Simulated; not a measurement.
# CO₃Sn (SMILES [O-][C]12[O][Sn]1=[O+]2): what the fields show

Input file:

```
crystal:
  periodic: [false, false, false]
  atoms:
    - {symbol: C, position_ang: [-0.124703, -0.535876, 0.418709]}
    - {symbol: O, position_ang: [-0.319502, -1.714028, 0.467055]}
    - {symbol: O, position_ang: [1.067897, 0.050986, 0.110699]}
    - {symbol: O, position_ang: [-1.061285, 0.425702, 0.663156]}
    - {symbol: Sn, position_ang: [0.286961, 1.953915, 0.316522]}
basis:
  gaussian:
    orbitals: def2-TZVPD
hamiltonian:
  xc: {name: PBE0}
output: {forces: true, orbitals: {seedname: orbitals}}
```

Run with:

```sh
dft run input.yaml --threads 1 --pin off --max-ram 2610MiB --events-out events.jsonl --progress --plain --runs-dir runs
```

Geometry: r2SCAN-D4/def2-SVP; core potentials replace the inner electrons of Sn.

All numbers below come from isolated molecule in a Gaussian basis; Kohn-Sham density functional theory, functional PBE0.

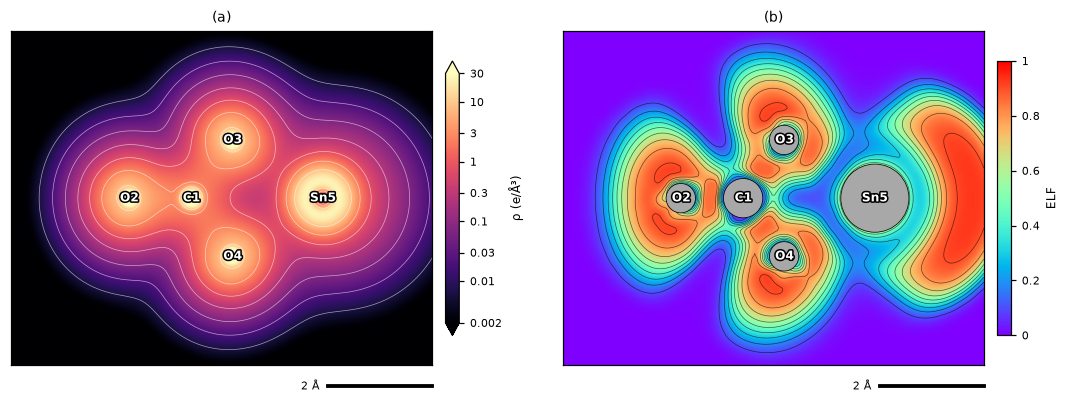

Figure 1. (a) electron density; (b) electron localisation function on the molecular plane. Grey discs cover the atomic cores in the ELF map.

Describe what can be read from this map.

- The plane passes through C, O and Sn nuclei.
- C–O (1.20 Å): the density is about 3.5 e/Å³ at the midpoint; the ELF peaks at about 0.85 between the atoms; a multiple bond.
- Sn–O (2.07 Å): the density is about 0.69 e/Å³ at the midpoint; the ELF peaks at about 0.85 in the valence shell of O, 0.6 Å from its nucleus, and drops to about 0.15 between the two atoms.
- C–Sn (2.53 Å): the density is about 0.37 e/Å³ at the midpoint; the ELF is about 0.10 at the midpoint.
- C–O (1.36 Å): ρ is about 2.4 e/Å³ halfway, with its minimum of 2.1 e/Å³ about 0.5 Å from C; the ELF peaks at about 0.85 between the atoms: a shared but strongly polarised pair.
- The ELF also peaks beside O4, O2 and O3, away from the bonds: lone-pair regions.

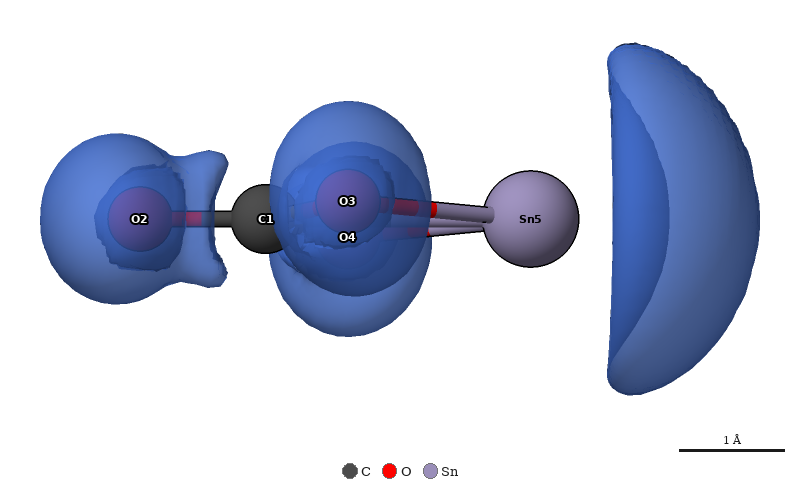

Figure 2. Isosurface of the ELF at 0.75 (blue), seen from one side. Core shells and regions of very low density are left out.

What do the ELF domains correspond to?

At this value the surface marks out three regions on O in which the atom's valence shell and bonds are merged and one lobe on Sn, pointing away from the bonds (lone pairs).

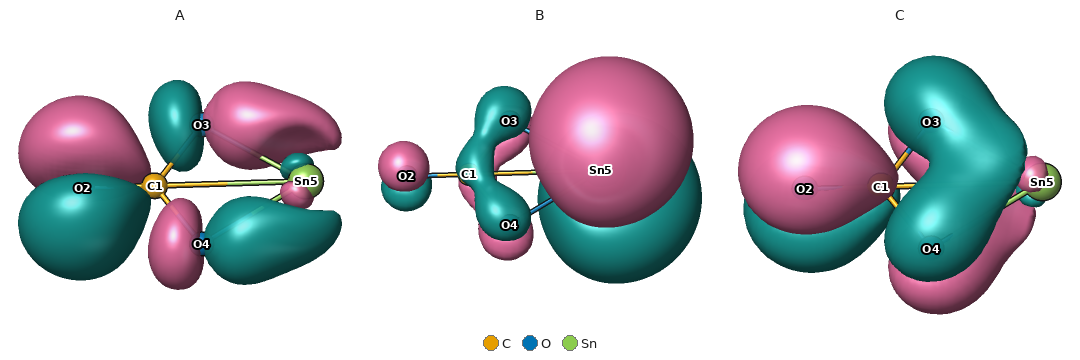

Figure 3. Three frontier orbitals at ±0.08 Å⁻³ᐟ² (teal and pink are the two phases), in no order.

Order the three orbitals by energy and name them.

C is the HOMO−1 (−8.83 eV). Its weight (Hirshfeld) is mainly on O2 (about 50 %), O3 (about 15 %), O4 (about 15 %), C1 (about 10 %) and Sn5 (about 10 %); it changes sign across the molecular plane (π type); π-bonding across O3–Sn5 and O4–Sn5; π-antibonding (a node) across C1–O3, C1–O4 and C1–Sn5. A is the HOMO (−7.97 eV). Its weight (Hirshfeld) is mainly on O2 (about 65 %), C1 (about 10 %), O3 (about 10 %), O4 (about 10 %) and Sn5 (about 5 %); it is symmetric in the molecular plane (an in-plane orbital: σ, lone-pair or in-plane π type); largely a lone pair of O2. B is the LUMO (−3.48 eV). By Hirshfeld shares it lies mainly on Sn5 (about 90 %); it changes sign across the molecular plane (π type).

What is the HOMO–LUMO gap?

4.49 eV between the orbital energies.

Timing: the run behind this (5 atoms in its input) took 14 s of wall time on one thread of Arm Neoverse V1. The host was shared, so the time is rough. The program was a development build.
